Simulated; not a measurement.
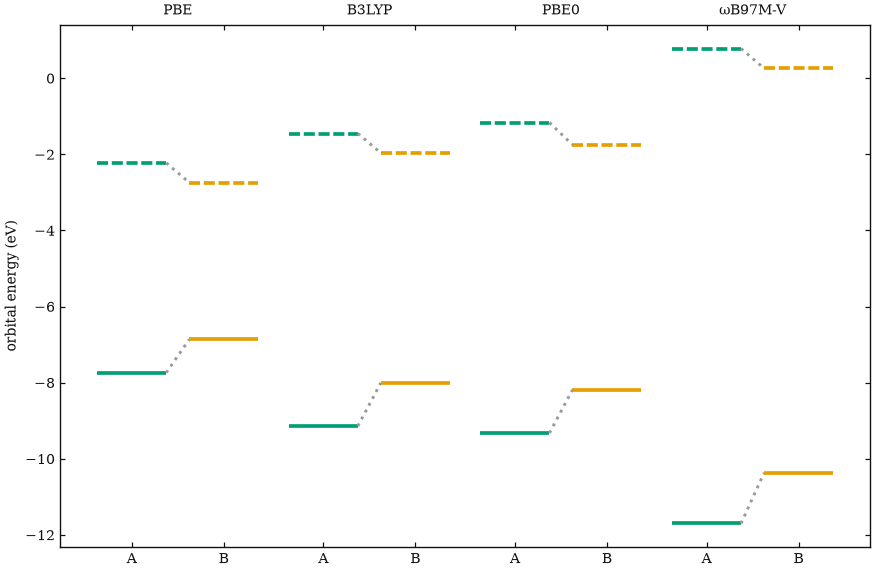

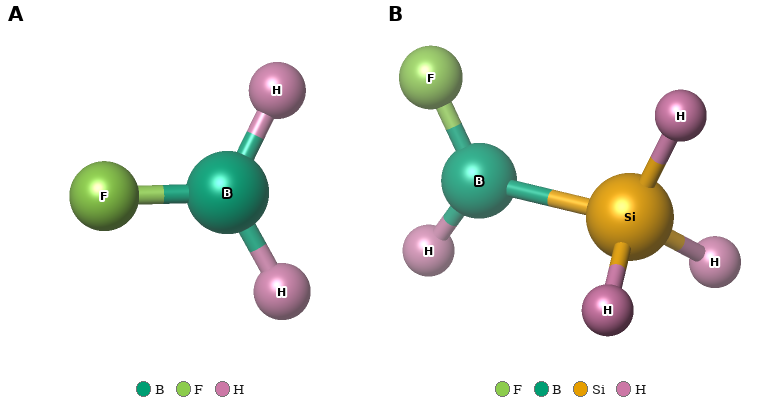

One change: A, BH₂F (SMILES BF), becomes B, BSiH₄F (SMILES FB[SiH3]). H on B is replaced by SiH₃. HOMO (solid) and LUMO (dashed) computed in def2-TZVPP at PBE0-D4/def2-TZVP geometries, both minima by their frequencies, gas phase. Empty levels above zero depend strongly on the basis.

Question: What does the change do to HOMO and LUMO?

Answer: PBE: the HOMO rises by 0.87 eV, the LUMO falls by 0.52 eV, and the separation goes from 5.51 to 4.12 eV. B3LYP: the HOMO rises by 1.14 eV, the LUMO falls by 0.51 eV, and the separation goes from 7.69 to 6.04 eV. PBE0: the HOMO rises by 1.13 eV, the LUMO falls by 0.58 eV, and the separation goes from 8.16 to 6.44 eV. ωB97M-V: the HOMO rises by 1.33 eV, the LUMO falls by 0.52 eV, and the separation goes from 12.48 to 10.63 eV.

Question: Do the functionals agree on the effect?

Answer: They agree on the direction for both levels; the HOMO shift lies between 0.87 and 1.33 eV and the LUMO shift between −0.58 and −0.51 eV, while the separations themselves differ by up to 7.0 eV between functionals.
